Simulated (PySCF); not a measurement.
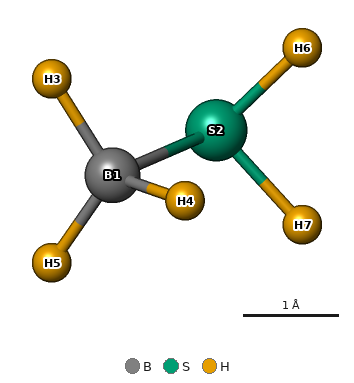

*The structure (ball-and-stick view, seen at an oblique angle; atoms are numbered from 1 in the order of the input).*

Excited-state calculation of BH5S

- system: BH5S
- method: ADC(2)/ANO-RCC-VDZP, RHF, sfX2C (PySCF 2.14.0)

The geometry comes from this level: PBE0-D4/def2-TZVP.

The program's output:
```
converged SCF energy = -426.19909435856
MP2 correlation energy of reference state (a.u.) = -0.25913852
root  energy (eV)  strength
  1     7.3780    0.00413
  2     7.4958    0.00394
  3     7.9996    0.00223
```

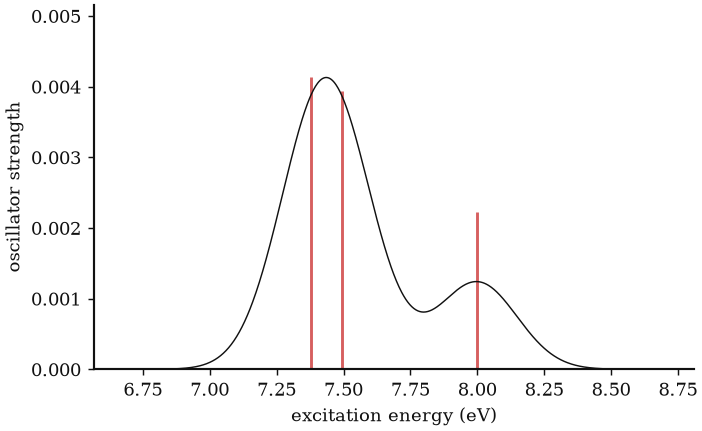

*Computed excitations as sticks (degenerate states added up, dark ones marked on the axis), with a Gaussian envelope of 0.35 eV full width at half maximum, scaled to the tallest.*

Of the 3 states the lowest lies at 7.38 eV (f = 0.004); the strongest line is at 7.38 eV, or 168 nm (f = 0.004).

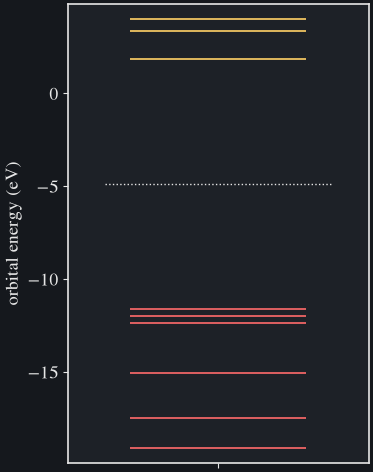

*Orbital energies near the frontier (SCF reference); the dotted line parts filled from empty levels, and levels within 0.02 eV of each other stand side by side.*

Highest filled −11.62 eV, lowest empty 1.81 eV, 13.43 eV apart.

This output came from the following input.

The input (calc.py):
```python
from pyscf import gto, adc

mol = gto.M(
    atom='''
B     -0.993240    -0.872109    -0.952989
S      1.074498     1.847396     0.549721
H     -3.067403     0.068786    -0.815417
H     -0.650822    -2.735568     0.301789
H     -0.142485    -0.911037    -3.069860
H      0.540462     1.707934     3.032821
H      3.355020     0.766284     0.867195
''',
    unit='bohr',
    spin=0,
    basis='ano-rcc-vdzp',
    max_memory=1860,
    verbose=3,
)

mf = mol.RHF()
mf = mf.sfx2c1e()
mf.conv_tol = 1e-10
mf.kernel()
if not mf.converged:
    mf = mf.newton().run(mf.mo_coeff, mf.mo_occ)

myadc = adc.ADC(mf, frozen=6)
myadc.method = 'adc(2)'

myadc.method_type = 'ee'
e, vec, osc, x = myadc.kernel(nroots=3)

roots = e * 27.211386
print('root  energy (eV)  strength')
for i, (w, f) in enumerate(zip(roots, osc), 1):
    print('%3d %10.4f %10.5f' % (i, w, f))
```

Launched with:
```bash
OMP_NUM_THREADS=1 python calc.py
```

Summary:

```json
{"quantity": "outcome", "value": "converged"}
{"quantity": "SCF energy", "value": "−426.199094 hartree"}
{"quantity": "correlation energy", "value": "−0.259139 hartree"}
{"quantity": "basis functions", "value": "57"}
{"quantity": "HOMO of the SCF reference", "value": "−11.62 eV"}
{"quantity": "LUMO of the SCF reference", "value": "1.81 eV"}
{"quantity": "lowest excitation", "value": "7.38 eV"}
{"quantity": "hardware", "value": "1 thread of AMD EPYC 7571, 16 GiB of memory available, shared host"}
{"quantity": "wall time", "value": "14 s"}
{"quantity": "peak memory", "value": "0.23 GiB"}
```
